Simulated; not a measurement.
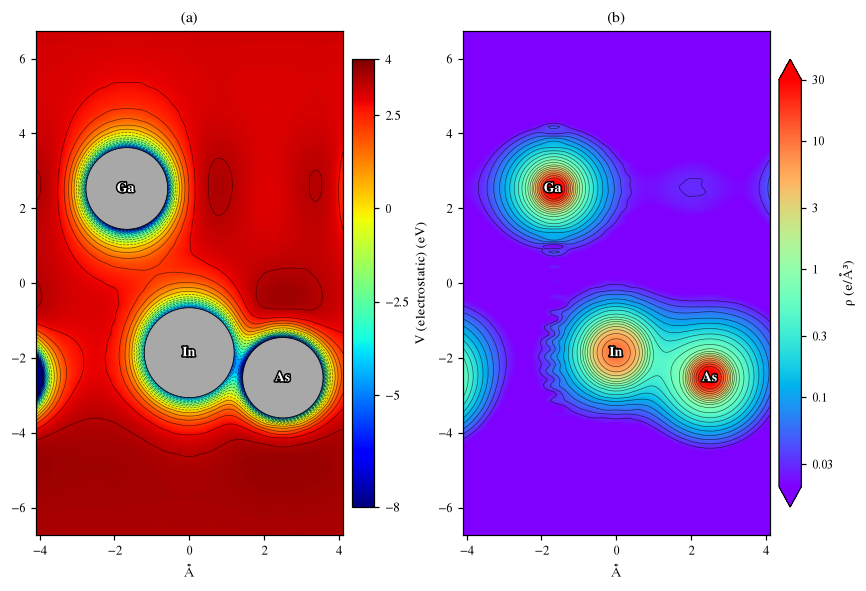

*InGaAs (slab). (a) electrostatic potential energy of an electron; (b) valence pseudo-density on the (110) plane of the calculation cell, a cut from vacuum to vacuum. Grey discs cover the atomic cores in the potential map.*

A point of a scan over the structure, not its minimum; PAW files of the earlier set (soft_1); spin-polarised.

These are results of DFT PBE+D3(BJ), scalar-relativistic, plane waves, PAW, not measurements.

The density is the valence pseudo-density of a PAW calculation; it isn't the true density close to the nuclei.

```
CELL_PARAMETERS angstrom
4.33535 0.00000 0.00000
-2.16768 3.75453 0.00000
0.00000 0.00000 17.66953
ATOMIC_POSITIONS crystal
In 0.33333 0.66667 0.26427
As 0.66667 0.33333 0.22638
Ga 0.11111 0.88889 0.51272
```

Describe what can be read from this map.

The section cuts through In, As and Ga sites.
In–As (2.59 Å): ρ is about 0.43 e/Å³ halfway.
The density dies away to nearly zero in the vacuum.

Cost: the PBE+D3(BJ) single point behind this (3 atoms in its input) took 34 s on one thread of Arm Neoverse V2, with a peak memory of 0.52 GiB. The host was shared, and the program was a development build.
